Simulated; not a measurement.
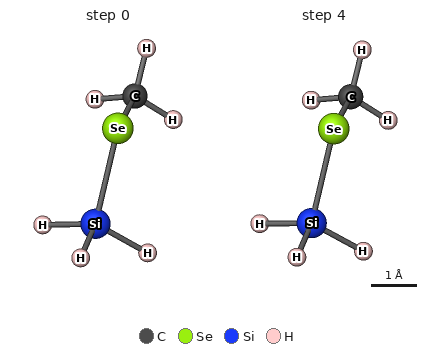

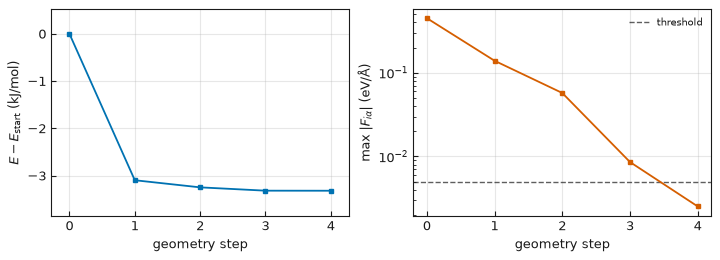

First and last geometry of a relaxation of CH$_{6}$SeSi, with the history of the run. A ball-and-stick model, seen from a free direction.

The start comes from PBE-D4/def2-SVP.

Computed with RKS PBE0-D4/def2-TZVP.

Input file:
```yaml
crystal:
  periodic: [false, false, false]
  atoms:
    - {symbol: C, position_ang: [-0.673319, 0.995432, -1.079481]}
    - {symbol: Se, position_ang: [1.191196, 0.443679, -0.715804]}
    - {symbol: Si, position_ang: [0.713202, -0.966635, 1.026093]}
    - {symbol: H, position_ang: [-1.288020, 0.125405, -1.376445]}
    - {symbol: H, position_ang: [-0.625074, 1.712428, -1.919728]}
    - {symbol: H, position_ang: [-1.112627, 1.496664, -0.196983]}
    - {symbol: H, position_ang: [2.031064, -1.527937, 1.478474]}
    - {symbol: H, position_ang: [-0.199160, -2.087599, 0.600028]}
    - {symbol: H, position_ang: [0.051239, -0.237737, 2.166745]}
basis:
  gaussian: {orbitals: def2-TZVP}
hamiltonian: {xc: pbe0, dispersion: d4}
relax: {f_tol: 0.005, max_steps: 150}
```

Q: Did the run converge, and what did it change?

A: It converged. Over 4 geometry steps the energy falls by 3.32 kJ/mol. The largest force component goes from 0.45 to 0.0025 eV/Å. The largest moves after the best rigid fit, 0.038 Å, are those of H8 and H9. Largest moves by element: H 0.038 Å, C 0.018 Å, Si 0.016 Å, Se 0.016 Å. Among the contacts that change: Se2–Si3 2.292 → 2.266 Å, C1–Se2 1.978 → 1.958 Å, Si3–H8 1.507 → 1.487 Å, Si3–H7 1.502 → 1.484 Å. The run took about 70 core-seconds on a shared host.

```tsv
step	E − E(0), kJ/mol	largest force component, eV/Å
0	0.00	0.4487
1	-3.10	0.1391
2	-3.25	0.0573
3	-3.32	0.0086
4	-3.32	0.0025
```
